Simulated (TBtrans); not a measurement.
# Eigenchannels: Sn chain with one Pt atom in line

The transmission of a Sn chain with one Pt atom in line is taken apart here into eigenchannels, independent ways through the junction (PBE in SIESTA and TBtrans, DZP basis). They are numbered by size at each energy, so that one number can stand for different waves at different energies. Spin–orbit coupling is left out. Both spins are treated alike.

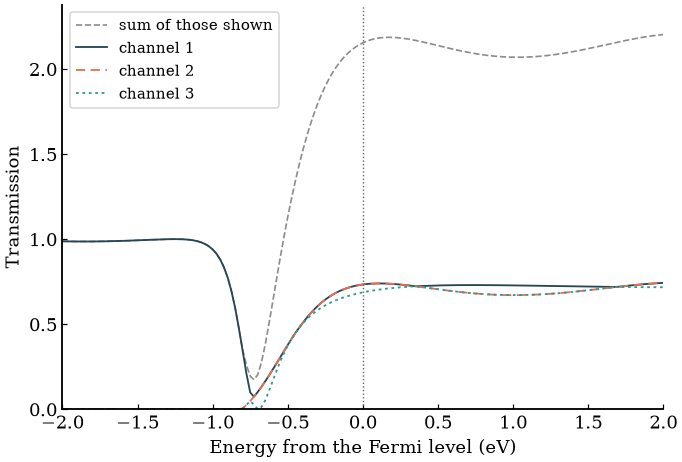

At the Fermi level channel 1, channel 2 and channel 3 pass 0.73, 0.73 and 0.69 of an electron wave for each spin. In this window channel 2 passes more than a tenth only from −0.70 eV on. The leads are straight, evenly spaced chains, which a free chain of such atoms needn't be.

Values given without a source come from calculations.

Measured cost: 1.4 s on 4 MPI ranks of Arm Neoverse V2, shared host (TBtrans, transmission, PBE, Sn10Pt, 11 atoms, k-mesh 1×1×2, basis DZP, transverse mesh 1×1). The earlier runs whose files it reads are not counted.
